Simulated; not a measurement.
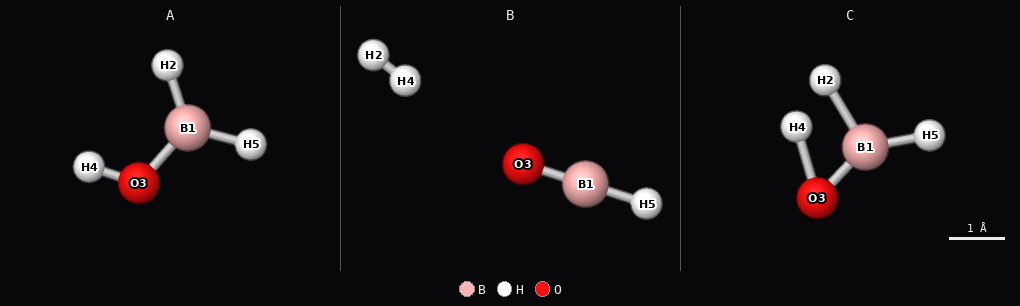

Three geometries of BH$_{3}$O: a saddle point and the two minima that it joins, in shuffled order. A ball-and-stick model, seen face on. Sticks join atoms that are closer than about 1.2 times the sum of their covalent radii (a little more with hydrogen).

Stationary points at PBE0-D4/def2-TZVP, single-point energies with wB97M-V, PBE-QIDH, PBE0-D4, CCSD(T)/CBS (def2-TZVPP where no basis is named). The energies are electronic, without zero-point or thermal terms, and both ends are the minima reached downhill from the saddle, with any fragments still in contact. CCSD(T)/CBS stands for a frozen-core estimate: MP2 correlation extrapolated from def2-TZVPP and def2-QZVPP, CCSD(T) minus MP2 from the smaller set.

Question: Which frame is the transition state, what reaction does it lead through, and what barrier is to be expected?

Answer: Frame C is the saddle point. Counted by bonded pieces, A holds BH₃O and B holds BHO + H₂. From A over the saddle to B, a bond forms: H2–H4 (2.35 → 1.00 → 0.75 Å). Bonds break: B1–H2 (1.20 → 1.43 → 4.55 Å), O3–H4 (0.96 → 1.36 → 2.65 Å). The saddle has one imaginary mode, 1722i cm⁻¹. With wB97M-V the barrier is 60.5 kcal/mol from A and 44.7 kcal/mol from B, and B lies 15.8 kcal/mol above A.

```
      level  barrier from A (kcal/mol)  barrier from B (kcal/mol)  B less A (kcal/mol)
    wB97M-V                       60.5                       44.7                 15.8
   PBE-QIDH                       61.3                       42.7                 18.6
    PBE0-D4                       58.4                       39.5                 18.8
CCSD(T)/CBS                       61.0                       46.4                 14.5
```

Against CCSD(T)/CBS, PBE-QIDH comes closest on the barrier from A (+0.4 kcal/mol) and PBE0-D4 misses most (−2.6 kcal/mol).

Time and hardware: 12 of the runs behind this (inputs of 5 atoms) took 0.5 to 12 s of wall time each (median 1.4 s), on 2 threads of Arm Neoverse V2. For example: PBE0-D4/def2-TZVPP (3 runs), 0.5 to 0.6 s each; wB97M-V/def2-TZVPP (3 runs), 1.8 to 2 s each; PBE0-D4/def2-TZVP vibrational analysis (3 runs), 7 to 12 s each. Launch command: `dft run in.yaml --threads 2 --pin off --events-out ev --progress --plain --max-ram 4352MiB`. The times give a sense of scale, and aren't a controlled comparison. The hosts were shared, so the times are rough. The program was a development build.
